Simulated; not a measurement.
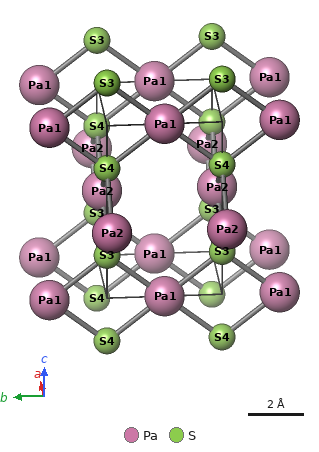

This is the input geometry for a relaxation of solid PaS (built on the PtS type) (coarse preliminary run). The picture is a ball-and-stick view of the cell of the calculation, seen from a free direction.

Case: volume 30.748 Å^3/atom.

Theory: DFT PBE+U, scalar-relativistic, plane waves, PAW.

The input:
```yaml
crystal:
  lattice:
    - [4.2341092378, 0.0, -0.0426272877]
    - [0.0, 4.2371687633, 0.0]
    - [-0.0530710731, 0.0, 6.8561085112]
  atoms:
    - { symbol: Pa, position: [0.0, 0.5, 0.0], spin: 1.25 }
    - { symbol: Pa, position: [0.5, 0.0, 0.5], spin: 1.25 }
    - { symbol: S, position: [-0.008011891, 0.0, 0.249869182] }
    - { symbol: S, position: [0.008011891, 0.0, 0.750130818] }
basis:
  ecutwfc: 420
  ecutrho_ratio: 4
kpoints:
  mp_grid: { grid: [4, 4, 4] }
hamiltonian:
  xc: pbe
  hubbard:
    sites:
      - { species: Pa, l: f, u_eff: 3.0, starting_ns: start.occupation_matrices }
    ns_hold: { iters: 6 }
scf:
  occupations: { method: gaussian, width: 0.05 }
  lower_state_search: "off"
output:
  forces: true
  stress: true
  eigenvalues: true
  populations: true
magnetization:
  spin_polarized: true
relax:
  f_tol: 0.01
  max_steps: 40
  cell: { stress_tol: 0.1, fix: [volume] }
```

Q: What does the optimiser find from here?

A: Over 1 accepted move (2 points after the start) the energy falls by 0.2 meV per atom. The largest force component goes from 0.0064 to 0.0026 eV/Å. Pressure: 1.37 GPa at the start and 1.34 GPa at the end. The SCF was repeated once at an unchanged geometry on a basis and grid sized afresh for the cell, which shifted the energy by less than 0.05 meV per atom at most. No atom moves by more than 0.005 Å relative to the cell. The drawn cell changes at constant volume: a 4.234 → 4.219 Å (−0.4 %), b 4.237 → 4.232 Å (−0.1 %), c 6.856 → 6.890 Å (+0.5 %). The space group stays P2/m (No. 10). The run took of the order of 3 core-minutes on a shared host.

The structure at the end:

```xyz
4
Lattice="4.2186 0.0000 -0.0399 0.0000 4.2320 0.0000 -0.0482 0.0000 6.8897" Properties=species:S:1:pos:R:3 pbc="T T T"
Pa   -0.0482    2.1160    6.8897
Pa    2.0852    4.2320    3.4249
S     4.1758    4.2320    1.6813
S    -0.0055    0.0000    5.1684
```

Limits of the set-up: the k-point mesh is coarse for a cell with partly filled bands.
